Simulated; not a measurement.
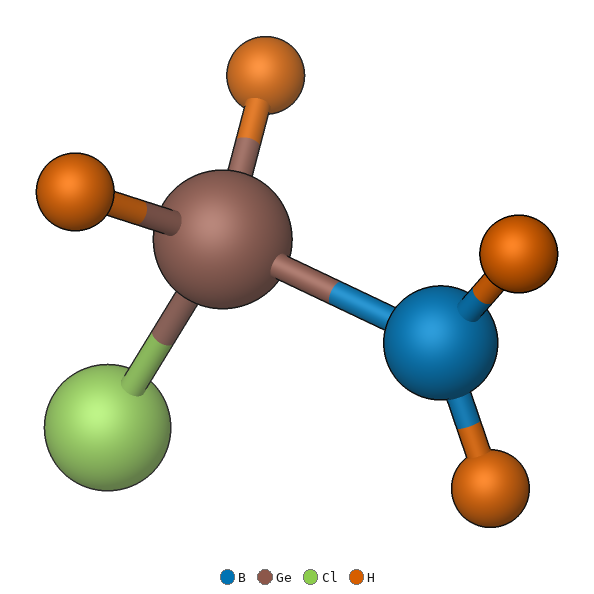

The picture shows the input geometry.

The calculation was set up as follows.

```yaml
crystal:
  periodic: [false, false, false]
  atoms:
    - {symbol: B, position_ang: [-1.048285, -0.055985, -0.738103]}
    - {symbol: Ge, position_ang: [0.614229, -0.122182, 0.465330]}
    - {symbol: Cl, position_ang: [1.648221, 1.783827, 0.469764]}
    - {symbol: H, position_ang: [-1.720651, -1.037663, -0.843436]}
    - {symbol: H, position_ang: [-1.352414, 0.933573, -1.327487]}
    - {symbol: H, position_ang: [0.269785, -0.412697, 1.937311]}
    - {symbol: H, position_ang: [1.650415, -1.156972, -0.009180]}
basis:
  gaussian: {orbitals: def2-SVP}
hamiltonian: {xc: {name: BLYP}}
md: {timestep: 1 fs, n_steps: 20, ensemble: nvt_nose_hoover, temperature: 300, initial_velocities: maxwell_boltzmann, seed: 154}
```

It was started with:

```sh
dft run in.yaml --threads 2 --pin off --events-out ev --progress --plain --max-ram 4352MiB
```

Result (its end):

```
mean field -69771.11009826 eV, -2564.0410035539 hartree, gradient 7.6e-5 eV, S^2 0.000000; 0 other end points of the search recorded, 0 dependent functions left out
the calculation of the forces begins
reference -69771.11042558 eV, -2564.0410155827 hartree; 29, 29 occupied and 55, 55 virtual orbitals, 932 factors
932 factors; their error is unknown
mean field -69771.11009826 eV, -2564.0410035539 hartree, gradient 7.6e-5 eV, S^2 0.000000; 1 other end points of the search recorded, 0 dependent functions left out
the calculation of the forces begins
reference -69771.11042558 eV, -2564.0410155827 hartree; 29, 29 occupied and 55, 55 virtual orbitals, 932 factors
md step    20: t =    20.00 fs  T =   218.8 K  F+E_penalty+E_count = -69771.11009826 eV  E_kin = 0.141409 eV  conserved = -69770.97032495 eV  (25 SCF iters)
Total energy: -69771.11042558 eV, -2564.0410155827 hartree
Atom 0 at    -1.013228    -0.042424    -0.729472 Å, force    -0.719729     0.727226    -0.711290 eV/Å
Atom 1 at     0.610170    -0.125926     0.469572 Å, force    -0.175414    -0.212513     0.492927 eV/Å
Atom 2 at     1.643780     1.790381     0.462323 Å, force     0.386727     0.420814     0.032311 eV/Å
Atom 3 at    -1.658421    -1.064451    -0.876971 Å, force    -0.047889     0.179891    -0.056491 eV/Å
Atom 4 at    -1.286462     1.015863    -1.347001 Å, force     0.081278    -0.879361     0.393590 eV/Å
Atom 5 at     0.361773    -0.506336     1.958801 Å, force    -0.038859     0.030338     0.013784 eV/Å
Atom 6 at     1.502921    -1.224948    -0.114150 Å, force     0.513886    -0.266395    -0.164831 eV/Å
Dipole moment:    -0.258981    -0.300354    -0.046425 e Å
```

The run converged.

Time and hardware: the calculation behind this (7 atoms in its input) took 25 s of wall time on 2 threads of Arm Neoverse V1. The host was shared with other jobs. The program was a development build.
